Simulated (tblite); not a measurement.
Frequency calculation of C$_{6}$H$_{10}$GeS$_{2}$

The run: frequency calculation of C$_{6}$H$_{10}$GeS$_{2}$. Method and program: GFN2-xTB harmonic vibrations, gas phase (tblite 0.8.0).

It belongs to a series of runs on one base structure; here: H on C replaced by C(S)CH3.

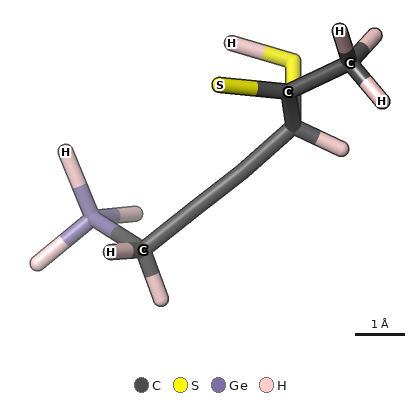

Figure 1. The structure as given in the input (stick view, seen at a tilt). Sticks mark near contacts.

Input file:
```
{"job": {"kind": "ir", "xc": "GFN2-xTB", "basis": "xTB"}, "charge": 0, "multiplicity": 1}
C     -3.673452     0.202335    -0.330467
C     -2.202389     0.132004    -0.539752
S     -1.529476     0.191257    -2.018286
C     -1.366767     0.038586     0.699146
S     -1.265598     1.780001     1.378661
C     -0.042477    -0.482041     0.493023
C      1.080105    -0.852395     0.282349
C      2.427398    -1.300530     0.053147
Ge     3.727164     0.137741     0.481271
H     -3.914883     0.933082     0.441594
H     -4.039240    -0.768925     0.008445
H     -4.179848     0.463504    -1.255730
H     -1.890610    -0.504983     1.491727
H     -0.529150     2.259242     0.379444
H      2.634738    -2.178843     0.670078
H      2.538731    -1.588915    -0.995185
H      5.124106    -0.349568     0.256684
H      3.596222     0.562533     1.907015
H      3.495621     1.335165    -0.380299
```

The first line tells a small driver script what to run in tblite; the rest is the geometry in Å.

Launch command:
```bash
OMP_NUM_THREADS=1 python <driver script> task.json out
```

Log:
```
mode    cm-1     km/mol
  1       7.0      0.19
  2      36.3      1.65
  3      48.5      1.97
  4      66.2      1.01
  5     103.8      0.17
  6     115.5      0.49
  7     126.7      0.18
  8     156.6      2.60
  9     218.2     41.70
 10     240.0     12.77
 11     290.2      0.43
 12     302.5      7.97
 13     326.4      1.32
 14     391.1     11.11
 15     445.4     26.27
 16     453.8      1.66
 17     462.8     17.32
 18     522.7     27.90
 19     613.1     43.39
 20     633.3      4.02
 21     741.8     43.45
 22     755.4    108.38
 23     768.1    402.10
 24     813.6     23.31
 25     852.1     71.55
 26     857.1    123.86
 27     872.7      5.99
 28     971.6      5.26
 29     979.2      9.56
 30    1091.9      8.18
 31    1116.6      7.18
 32    1148.6      0.20
 33    1159.8     71.63
 34    1197.5     26.85
 35    1259.0     52.13
 36    1299.9     39.56
 37    1378.6     35.88
 38    1405.6      1.80
 39    1451.6      8.52
 40    1454.5      1.86
 41    1989.9    145.61
 42    2077.0    479.04
 43    2089.4    419.00
 44    2382.5     76.46
 45    2445.4    107.86
 46    2926.1      6.14
 47    2928.8     25.69
 48    2941.1     21.42
 49    2979.8      4.59
 50    3006.2      7.61
 51    3055.0      8.82
```

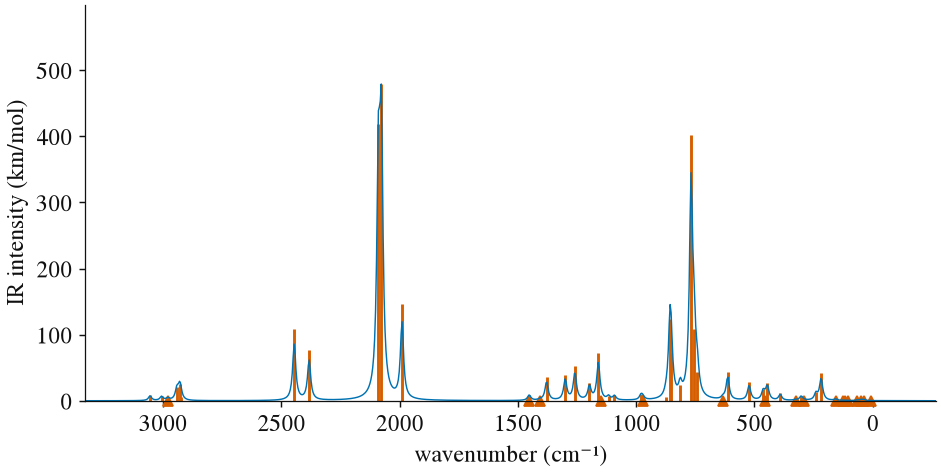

Figure 2. Harmonic infrared spectrum, unscaled: sticks (degenerate modes added up, dark ones marked on the axis) with a Lorentzian envelope of 16 cm⁻¹ full width, scaled to the tallest stick. 51 modes from 7 to 3055 cm⁻¹, none imaginary. The strongest line is at 2077 cm⁻¹ (479 km/mol).

Summary:

```tsv
quantity	value
outcome	converged
total energy	−714.7055 eV
zero-point energy	79.9940 kcal/mol
hardware	1 CPU thread, shared host
wall time	1 s
peak memory	0.18 GiB
```

Hardware used: one thread of Arm Neoverse V1. The machine was shared with other jobs.
